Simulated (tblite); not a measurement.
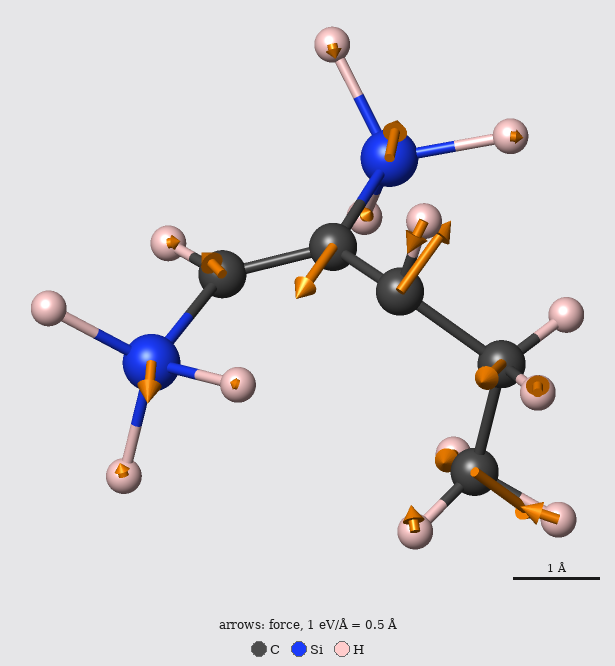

Starting geometry of C5H13Si2 (multiplicity 2) with the computed forces as orange arrows. Style: ball-and-stick. Shown at a tilt.

Theory: tblite, GFN2-xTB geometry optimisation, gas phase. 

> What follows when this structure is relaxed?

It isn't relaxed: the largest force vector, on a C atom, is 2.64 eV/Å. The final displacements have little in common with the starting forces (cosine between the two patterns 0.09). The largest move after the best rigid fit is that of an H atom, 2.26 Å. By element the largest moves are H 2.26 Å, C 0.73 Å, Si 0.62 Å. Near-neighbour distances that change, for instance: C–C 1.459 → 1.374 Å, C–C 1.335 → 1.394 Å, C–Si 1.844 → 1.899 Å, C–H 1.137 → 1.088 Å. Among the angles between lasting bonds that change: C–C–C 117.0° → 126.3°, C–C–H 110.4° → 118.5°, C–C–H 116.9° → 110.5°. Among other motions, groups turn about C–Si by about 65°, C–Si by about 50°. Over 167 geometry steps the energy falls by 27.2 kcal/mol.

The GFN2-xTB geometry optimisation behind this (20 atoms in its input) took 1.1 s of wall time on one thread of Arm Neoverse V2, with a peak memory of 0.18 GiB. The host was shared with other jobs, which can slow a run.
